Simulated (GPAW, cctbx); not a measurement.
# HgSe: does the functional change the density? PBE, LDA, revPBE and r²SCAN

HgSe in the cubic space group F4̄3m; a = 6.284 Å. The same cell was run with PBE, LDA, revPBE and r²SCAN in GPAW, and the bars show how far three structure factors of the conventional cell lie from those by PBE. The geometry is the one relaxed with PBE. Core electrons are frozen as in free atoms, for r²SCAN as in those by PBE.

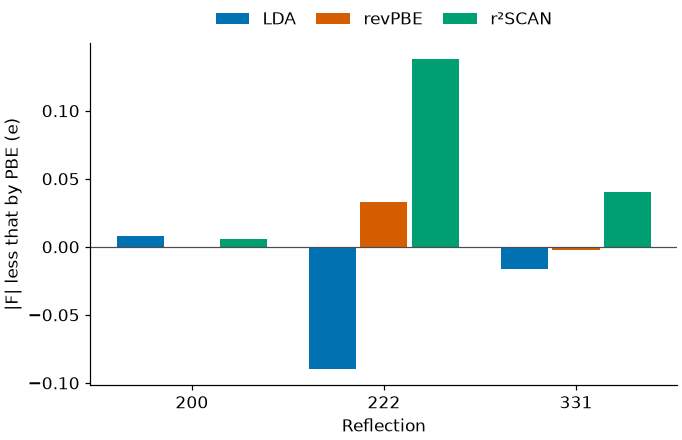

| functional | F(200) (e) | F(222) (e) | F(331) (e) |
| --- | --- | --- | --- |
| PBE | 169.995 | 151.896 | 243.630 |
| LDA | 170.003 | 151.806 | 243.614 |
| revPBE | 169.995 | 151.929 | 243.628 |
| r²SCAN | 170.001 | 152.034 | 243.670 |

The largest difference is 0.138 e, by r²SCAN on 222. For comparison, bonding itself changes |F| of 222 by 0.391 e with PBE, so the functional matters on that scale.

Values given without a source come from calculations.

Run times and hardware (HgSe), on shared hosts:

| program | run | level | atoms | k-mesh | cutoff | hardware | wall time |
| --- | --- | --- | --- | --- | --- | --- | --- |
| GPAW | SCF and density | PBE | 2 | 5×5×5 | 450 eV | 4 MPI ranks of Intel Xeon 6975P-C (Granite Rapids) | 4.6 s |
| GPAW | SCF and density | LDA | 2 | 5×5×5 | 450 eV | 4 MPI ranks of Intel Xeon 6975P-C (Granite Rapids) | 4.5 s |
| GPAW | SCF and density | revPBE | 2 | 5×5×5 | 450 eV | 4 MPI ranks of Intel Xeon 6975P-C (Granite Rapids) | 4.7 s |
| GPAW | SCF and density | r2SCAN | 2 | 5×5×5 | 450 eV | 4 MPI ranks of Intel Xeon 6975P-C (Granite Rapids) | 16 s |
| cctbx | structure factors | – | – | – | – | 1 thread of Intel Xeon 6975P-C (Granite Rapids) | 0.18 s |

Each time is that of one step. Some steps read the files of earlier runs, which need not all be listed here.
